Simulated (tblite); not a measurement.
**Geometry relaxation of C₅H₁₃NSi₂**

The run: geometry relaxation of C₅H₁₃NSi₂. Method and program: GFN2-xTB geometry optimisation, gas phase (tblite 0.8.0).

It belongs to a series of runs on one base structure; here: SiH2 inserted into a C-C bond.

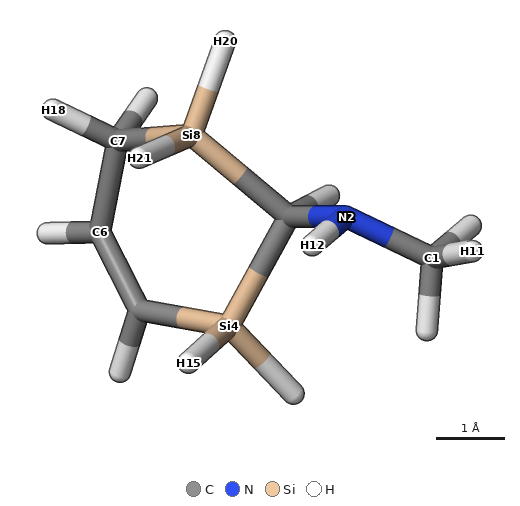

**Figure 1.** The structure as given in the input (stick view, seen at a tilt; atoms are numbered from 1 in the order of the input).

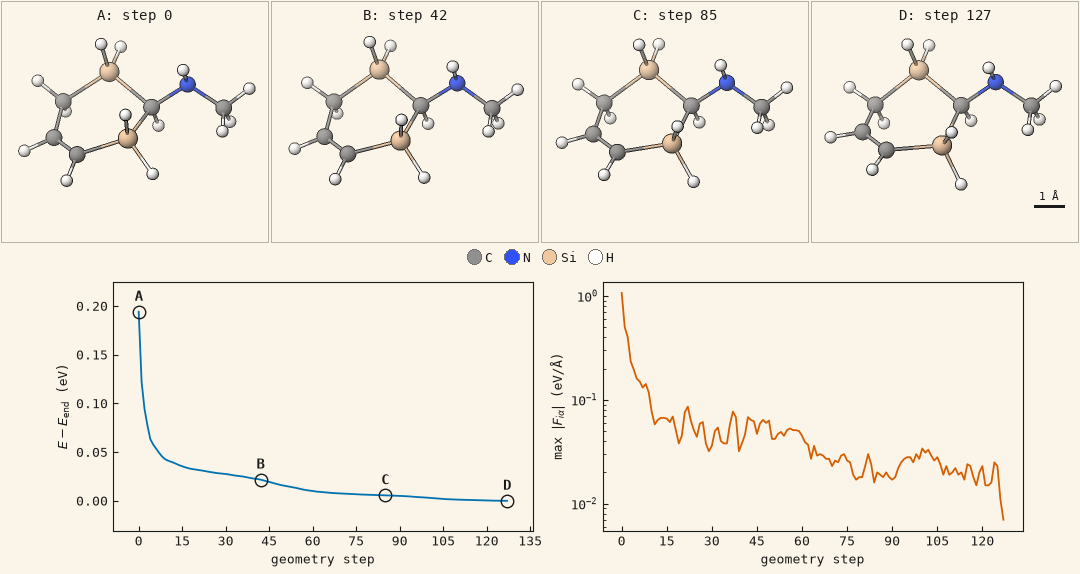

**Figure 2.** Frames of the relaxation (ball-and-stick view, seen at a tilt) above the curves, on which the letters mark them (steps are counted from 0).

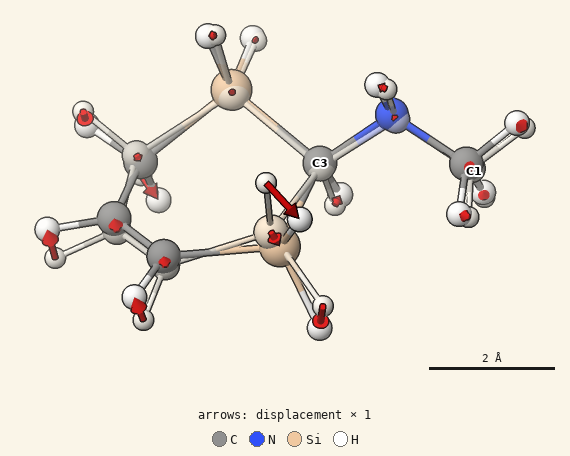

**Figure 3.** Start (faint) and end (solid) with the displacements as red arrows, at true length (ball-and-stick view, seen at a tilt). The two geometries are laid on each other by the best rigid fit. The energy falls by 0.194 eV in 127 geometry steps. Largest force component: 1.1 eV/Å at the start, 0.007 eV/Å at the end. The atom that moves furthest after the best rigid fit is H15 (0.80 Å). Largest moves by element: H 0.80 Å, Si 0.33 Å, C 0.27 Å, N 0.10 Å. Distances before and after: Si4–C5 1.840 → 1.875 Å, C3–Si4 1.893 → 1.925 Å, C7–Si8 1.881 → 1.907 Å, Si8–H20 1.491 → 1.466 Å. Among the angles that change: Si4–C3–Si8 102.0° → 110.1°, C3–Si8–C7 109.7° → 104.7°, N2–C3–H13 109.7° → 105.7°. (Atoms are counted from 1 in the order of the input.)

The input and output of the run follow.

Input file:
```
{"job": {"kind": "relax", "xc": "GFN2-xTB", "basis": "xTB"}, "charge": 0, "multiplicity": 1}
C     -2.971000    -0.297800    -0.867000
N     -1.980700    -0.795700     0.051800
C     -0.597000    -0.348400    -0.252800
Si    -0.172600     1.403700     0.324500
C      1.645300     1.687700     0.298000
C      2.595100     0.742800     0.304000
C      2.404700    -0.749900     0.360600
Si     0.670700    -1.396000     0.696700
H     -3.074500     0.790000    -0.812500
H     -2.752300    -0.586000    -1.891700
H     -3.955500    -0.731500    -0.617900
H     -2.237900    -0.570000     1.024500
H     -0.402100    -0.457400    -1.315900
H     -0.837700     2.396400    -0.538700
H     -0.678800     1.620500     1.717000
H      1.920400     2.739100     0.258700
H      3.641500     1.072600     0.272900
H      3.058700    -1.160700     1.145200
H      2.751600    -1.169400    -0.580900
H      0.593700    -2.824200     0.275000
H      0.369300    -1.349000     2.158300
```

The first line tells a small driver script what to run in tblite; the rest is the geometry in Å.

Launched with:
```bash
OMP_NUM_THREADS=1 python <driver script> task.json out
```

The program's output:
```
step      E/eV     max force
  0    -643.44929    1.230
  1    -643.52138    0.595
  2    -643.54904    0.462
  3    -643.56581    0.278
  4    -643.58000    0.204
  5    -643.58561    0.183
  6    -643.58982    0.178
  7    -643.59396    0.161
  8    -643.59772    0.155
  9    -643.60045    0.127
 10    -643.60205    0.092
 11    -643.60310    0.076
 12    -643.60423    0.085
 13    -643.60559    0.080
 14    -643.60688    0.074
 15    -643.60797    0.076
 16    -643.60894    0.071
 17    -643.60985    0.072
 18    -643.61056    0.053
 19    -643.61102    0.053
 20    -643.61139    0.050
 21    -643.61184    0.079
 22    -643.61241    0.090
 23    -643.61299    0.067
 24    -643.61351    0.053
 25    -643.61399    0.045
 26    -643.61448    0.062
 27    -643.61495    0.065
 28    -643.61530    0.043
 29    -643.61556    0.037
 30    -643.61586    0.043
 31    -643.61630    0.062
 32    -643.61686    0.070
 33    -643.61738    0.053
 34    -643.61775    0.044
 35    -643.61807    0.046
 36    -643.61848    0.074
 37    -643.61906    0.104
 38    -643.61971    0.096
 39    -643.62025    0.049
 40    -643.62066    0.042
 41    -643.62110    0.054
 42    -643.62167    0.082
 43    -643.62240    0.075
 44    -643.62321    0.065
 45    -643.62403    0.056
 46    -643.62486    0.075
 47    -643.62572    0.090
 48    -643.62656    0.066
 49    -643.62723    0.065
 50    -643.62777    0.044
 51    -643.62830    0.054
 52    -643.62888    0.062
 53    -643.62945    0.071
 54    -643.63001    0.067
 55    -643.63061    0.062
 56    -643.63132    0.057
 57    -643.63203    0.061
 58    -643.63251    0.058
 59    -643.63296    0.063
 60    -643.63331    0.055
 61    -643.63382    0.040
 62    -643.63404    0.038
 63    -643.63437    0.039
 64    -643.63464    0.046
 65    -643.63497    0.034
 66    -643.63524    0.034
 67    -643.63544    0.029
 68    -643.63560    0.031
 69    -643.63575    0.030
 70    -643.63589    0.025
 71    -643.63602    0.026
 72    -643.63616    0.027
 73    -643.63633    0.031
 74    -643.63654    0.033
 75    -643.63673    0.033
 76    -643.63687    0.027
 77    -643.63697    0.022
 78    -643.63705    0.018
 79    -643.63714    0.020
 80    -643.63723    0.021
 81    -643.63734    0.029
 82    -643.63748    0.036
 83    -643.63761    0.031
 84    -643.63771    0.019
 85    -643.63780    0.022
 86    -643.63789    0.021
 87    -643.63799    0.027
 88    -643.63812    0.029
 89    -643.63825    0.023
 90    -643.63838    0.021
 91    -643.63850    0.022
 92    -643.63864    0.026
 93    -643.63882    0.032
 94    -643.63907    0.034
 95    -643.63933    0.034
 96    -643.63953    0.029
 97    -643.63969    0.030
 98    -643.63986    0.038
 99    -643.64006    0.031
100    -643.64030    0.037
101    -643.64055    0.034
102    -643.64080    0.037
103    -643.64101    0.038
104    -643.64128    0.032
105    -643.64151    0.036
106    -643.64169    0.035
107    -643.64183    0.027
108    -643.64195    0.026
109    -643.64207    0.023
110    -643.64219    0.023
111    -643.64229    0.026
112    -643.64238    0.026
113    -643.64246    0.025
114    -643.64258    0.018
115    -643.64266    0.025
116    -643.64280    0.024
117    -643.64290    0.021
118    -643.64296    0.018
119    -643.64301    0.022
120    -643.64308    0.024
121    -643.64315    0.018
122    -643.64321    0.020
123    -643.64327    0.020
124    -643.64332    0.028
125    -643.64337    0.025
126    -643.64340    0.011
127    -643.64342    0.009
```

Trajectory as extended XYZ (Å, eV, eV/Å), 5 of the 128 frames kept, from step=0 to step=127:
```
21
Properties=species:S:1:pos:R:3:forces:R:3 step=0 energy=-643.44929
C    -2.9710   -0.2978   -0.8670   -0.7040   0.0770   0.3410
N    -1.9807   -0.7957    0.0518    0.6290  -0.2910   0.0310
C    -0.5970   -0.3484   -0.2528   -0.4060  -0.1840   0.7320
Si   -0.1726    1.4037    0.3245   -1.0710   0.5550   0.2390
C     1.6453    1.6877    0.2980    0.9240  -0.4030  -0.0820
C     2.5951    0.7428    0.3040   -0.0900   0.5100   0.0940
C     2.4047   -0.7499    0.3606    0.3070   0.4840   0.2440
Si    0.6707   -1.3960    0.6967   -0.6990  -0.9130   0.3550
H    -3.0745    0.7900   -0.8125   -0.0290   0.2480  -0.1890
H    -2.7523   -0.5860   -1.8917    0.2650  -0.0430   0.0120
H    -3.9555   -0.7315   -0.6179    0.3570   0.0700   0.0150
H    -2.2379   -0.5700    1.0245    0.2920  -0.0250  -0.7050
H    -0.4021   -0.4574   -1.3159   -0.2630  -0.0650  -0.1420
H    -0.8377    2.3964   -0.5387    0.0210   0.0520   0.0220
H    -0.6788    1.6205    1.7170    0.0690  -0.1030  -0.3370
H     1.9204    2.7391    0.2587    0.2490  -0.2630   0.0030
H     3.6415    1.0726    0.2729   -0.2370  -0.2240   0.0060
H     3.0587   -1.1607    1.1452    0.0190   0.1800  -0.2890
H     2.7516   -1.1694   -0.5809    0.1980  -0.0250  -0.1100
H     0.5937   -2.8242    0.2750    0.0540   0.3370   0.1120
H     0.3693   -1.3490    2.1583    0.1130   0.0250  -0.3520
21
Properties=species:S:1:pos:R:3:forces:R:3 step=32 energy=-643.61686
C    -2.9406   -0.2720   -0.8319   -0.0120   0.0090  -0.0030
N    -1.9435   -0.8589    0.0352   -0.0220  -0.0030  -0.0030
C    -0.5930   -0.3511   -0.1931   -0.0200  -0.0080  -0.0010
Si   -0.2486    1.4684    0.2909    0.0510   0.0440   0.0180
C     1.6154    1.6801    0.2945    0.0310  -0.0190  -0.0180
C     2.5526    0.7387    0.3319    0.0100  -0.0070   0.0000
C     2.3855   -0.7498    0.3635    0.0310   0.0480  -0.0200
Si    0.6519   -1.4564    0.7249    0.0540   0.0000   0.0060
H    -2.9889    0.8257   -0.7698   -0.0070   0.0020   0.0070
H    -2.7035   -0.5456   -1.8612   -0.0060   0.0130  -0.0010
H    -3.9183   -0.6826   -0.5814    0.0070   0.0020   0.0000
H    -2.1993   -0.7022    1.0048    0.0100  -0.0010   0.0010
H    -0.4013   -0.4609   -1.2658   -0.0220  -0.0160  -0.0270
H    -0.8311    2.4489   -0.6390   -0.0080  -0.0130  -0.0070
H    -0.8015    1.7176    1.6345   -0.0170  -0.0040  -0.0220
H     1.9613    2.7074    0.2519   -0.0130  -0.0260   0.0230
H     3.5979    1.0472    0.3118   -0.0440  -0.0180   0.0200
H     3.1030   -1.1507    1.0850   -0.0350   0.0060  -0.0020
H     2.7253   -1.1284   -0.6062   -0.0050   0.0060  -0.0070
H     0.5695   -2.8439    0.2576    0.0170  -0.0080   0.0170
H     0.3983   -1.4145    2.1719   -0.0020  -0.0040   0.0170
21
Properties=species:S:1:pos:R:3:forces:R:3 step=64 energy=-643.63464
C    -2.9531   -0.1920   -0.7301   -0.0120  -0.0130   0.0070
N    -1.9428   -0.9013    0.0241    0.0120   0.0320   0.0060
C    -0.5849   -0.4321   -0.2439   -0.0050  -0.0040   0.0010
Si   -0.2468    1.4247    0.1157   -0.0110  -0.0360  -0.0270
C     1.5945    1.6664    0.3647    0.0020  -0.0050  -0.0080
C     2.5465    0.7427    0.4403    0.0070   0.0060   0.0120
C     2.3977   -0.7397    0.3057   -0.0080   0.0200   0.0090
Si    0.6858   -1.4674    0.7228   -0.0060  -0.0060  -0.0050
H    -2.9908    0.8872   -0.5144    0.0110  -0.0190  -0.0140
H    -2.7417   -0.3199   -1.7923   -0.0160   0.0030   0.0020
H    -3.9289   -0.6254   -0.5134   -0.0040  -0.0180   0.0000
H    -2.1399   -0.8116    1.0161    0.0130   0.0000  -0.0020
H    -0.4171   -0.6140   -1.3124    0.0120   0.0250  -0.0010
H    -0.6949    2.2974   -0.9805   -0.0030   0.0130  -0.0070
H    -0.9780    1.7890    1.3422    0.0090   0.0280   0.0100
H     1.9038    2.7013    0.4545    0.0190  -0.0140   0.0220
H     3.5738    1.0665    0.5923    0.0050  -0.0040  -0.0050
H     3.1572   -1.2182    0.9280   -0.0160   0.0030  -0.0090
H     2.6583   -1.0069   -0.7235   -0.0150   0.0100   0.0090
H     0.6498   -2.8832    0.3456   -0.0010  -0.0210  -0.0010
H     0.4425   -1.3466    2.1685    0.0080   0.0010   0.0010
21
Properties=species:S:1:pos:R:3:forces:R:3 step=95 energy=-643.63933
C    -2.9720   -0.2266   -0.7115    0.0070   0.0030   0.0030
N    -1.9371   -0.8879    0.0513    0.0000  -0.0080   0.0050
C    -0.5874   -0.4163   -0.2464    0.0200  -0.0270   0.0040
Si   -0.2248    1.4443    0.0738   -0.0010   0.0120   0.0130
C     1.6061    1.6647    0.4180    0.0000   0.0140  -0.0010
C     2.5521    0.7349    0.4926   -0.0020  -0.0090  -0.0010
C     2.3915   -0.7355    0.2753    0.0170  -0.0010  -0.0150
Si    0.6838   -1.4633    0.7075    0.0280  -0.0080   0.0050
H    -3.0239    0.8588   -0.5368    0.0080   0.0110  -0.0150
H    -2.7774   -0.3925   -1.7718   -0.0110   0.0040   0.0040
H    -3.9355   -0.6691   -0.4604    0.0000  -0.0050  -0.0020
H    -2.1229   -0.7785    1.0429    0.0070   0.0230   0.0030
H    -0.4353   -0.6094   -1.3155   -0.0050   0.0100   0.0010
H    -0.6009    2.2798   -1.0776   -0.0080   0.0080  -0.0110
H    -0.9969    1.8916    1.2481    0.0050  -0.0150  -0.0070
H     1.9186    2.6906    0.5743   -0.0160   0.0090   0.0030
H     3.5741    1.0441    0.7023   -0.0220  -0.0140   0.0080
H     3.1651   -1.2587    0.8402   -0.0030   0.0080  -0.0020
H     2.6096   -0.9405   -0.7773   -0.0100  -0.0100   0.0010
H     0.6387   -2.8786    0.3240   -0.0060   0.0120   0.0140
H     0.4655   -1.3351    2.1568   -0.0060  -0.0170  -0.0110
21
Properties=species:S:1:pos:R:3:forces:R:3 step=127 energy=-643.64342
C    -2.9694   -0.2486   -0.6849   -0.0030   0.0020   0.0020
N    -1.9324   -0.8498    0.1235    0.0010  -0.0010  -0.0030
C    -0.5831   -0.4212   -0.2401    0.0020   0.0040  -0.0020
Si   -0.2008    1.4491    0.0046   -0.0020   0.0030  -0.0010
C     1.5970    1.6626    0.4916   -0.0050  -0.0010   0.0060
C     2.5371    0.7261    0.5677    0.0040   0.0040  -0.0070
C     2.3847   -0.7182    0.2160    0.0030   0.0030   0.0010
Si    0.7001   -1.4780    0.6882    0.0030   0.0020  -0.0020
H    -2.9878    0.8508   -0.6339    0.0040   0.0060  -0.0030
H    -2.8076   -0.5368   -1.7243   -0.0050  -0.0040   0.0010
H    -3.9369   -0.6329   -0.3641   -0.0070  -0.0010   0.0000
H    -2.0982   -0.6346    1.1017    0.0030  -0.0050   0.0020
H    -0.4775   -0.6500   -1.3074   -0.0010   0.0000  -0.0010
H    -0.4873    2.2248   -1.2137    0.0030   0.0010   0.0040
H    -1.0484    1.9603    1.0979    0.0000  -0.0020  -0.0040
H     1.8850    2.6737    0.7542   -0.0030  -0.0020  -0.0020
H     3.5349    1.0088    0.8926    0.0030   0.0000   0.0010
H     3.1947   -1.2832    0.6774    0.0000  -0.0040   0.0020
H     2.5211   -0.8249   -0.8637    0.0020   0.0010   0.0010
H     0.6566   -2.8869    0.2849   -0.0030  -0.0030   0.0050
H     0.5093   -1.3742    2.1416    0.0000  -0.0030   0.0000
```

Summary:

| quantity | value |
| --- | --- |
| outcome | converged |
| total energy | −643.6434 eV |
| hardware | 1 CPU thread, shared host |
| wall time | 1.4 s |
| peak memory | 0.18 GiB |

Hardware: one thread of Intel Xeon Platinum 8375C. The machine was shared with other jobs.
